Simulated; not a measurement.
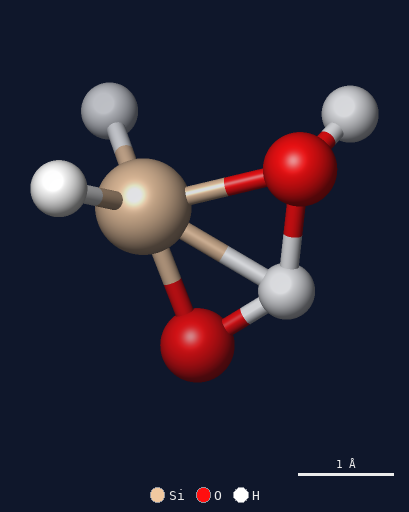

Starting structure of SiH$_{4}$O$_{2}$ (started from a transition state, displaced along its imaginary mode). The picture is a ball-and-stick view, seen face on.

All numbers below come from RKS PBE0-D4/def2-TZVP.

Input file:
```yaml
crystal:
  periodic: [false, false, false]
  atoms:
    - {symbol: Si, position_ang: [-0.197137, -0.083709, 0.631101]}
    - {symbol: O, position_ang: [0.380861, 0.632102, -0.849767]}
    - {symbol: O, position_ang: [0.668939, -1.366078, 0.199163]}
    - {symbol: H, position_ang: [0.818937, -0.657230, -0.675356]}
    - {symbol: H, position_ang: [-1.679087, -0.022242, 0.493329]}
    - {symbol: H, position_ang: [0.218264, 0.740166, 1.808628]}
    - {symbol: H, position_ang: [-0.210777, 0.756990, -1.607098]}
basis:
  gaussian: {orbitals: def2-TZVP}
hamiltonian: {xc: pbe0, dispersion: d4}
relax: {f_tol: 0.005, max_steps: 200}
```

Run as
```bash
dft run in.yaml --threads 2 --pin off --events-out ev --progress --plain --max-ram 4352MiB
```

Predict the outcome.

H4 moves most after the best rigid fit: 1.18 Å. Largest moves by element: H 1.18 Å, O 0.47 Å, Si 0.32 Å. Among the contacts that change: O2–H4 1.373 → 2.978 Å, Si1–H4 1.752 → 2.253 Å, O3–H4 1.136 → 0.958 Å, Si1–O2 1.743 → 1.644 Å. Bond angles that change, for instance: Si1–O3–H4 77.3° → 118.2°, O2–Si1–O3 85.4° → 111.2°, O3–Si1–H6 120.1° → 104.3°. Among other motions, groups turn about Si1–O3 by about 50°. The energy falls by 1.623 eV in 14 accepted moves (15 points after the start). The largest force component goes from 2.5 to 0.0033 eV/Å. The line search rejected the trial step at point 13 of the run, counted from 0.

History of the run:

| step | E − E(0), eV | largest force component, eV/Å | note |
| --- | --- | --- | --- |
| 0 | 0.0000 | 2.4614 |  |
| 1 | -0.2749 | 2.6367 |  |
| 2 | -0.7425 | 3.1148 |  |
| 3 | -1.1450 | 2.1576 |  |
| 4 | -1.4421 | 1.1184 |  |
| 5 | -1.5670 | 0.3626 |  |
| 6 | -1.5823 | 0.3927 |  |
| 7 | -1.5862 | 0.5940 |  |
| 8 | -1.6126 | 0.3218 |  |
| 9 | -1.6187 | 0.2248 |  |
| 10 | -1.6233 | 0.0259 |  |
| 11 | -1.6235 | 0.0311 |  |
| 12 | -1.6235 | 0.0311 |  |
| 13 | -1.6219 | 0.1974 | rejected |
| 14 | -1.6235 | 0.0136 |  |
| 15 | -1.6235 | 0.0033 |  |

Final geometry:

```xyz
7

Si   -0.1053    0.1018    0.3884
O     0.2591    1.0801   -0.8813
O     0.8264   -1.2433    0.3860
H     0.8094   -1.8049   -0.3900
H    -1.5545   -0.2354    0.2975
H     0.2215    0.7705    1.6638
H    -0.4567    1.3312   -1.4645
```

After the run, drawn alike:

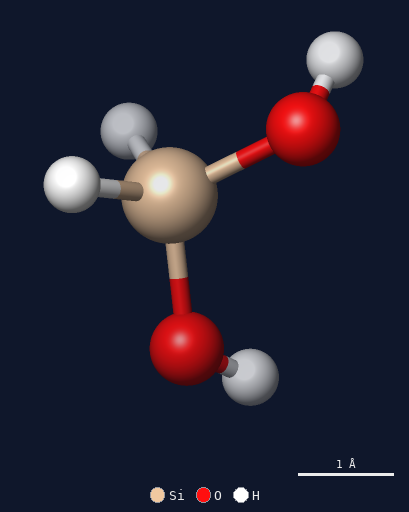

Cost: the PBE0-D4/def2-TZVP run behind this (7 atoms in its input) took 27 s (wall time) on 2 threads of Arm Neoverse V1. The host was shared, and the program was a development build.
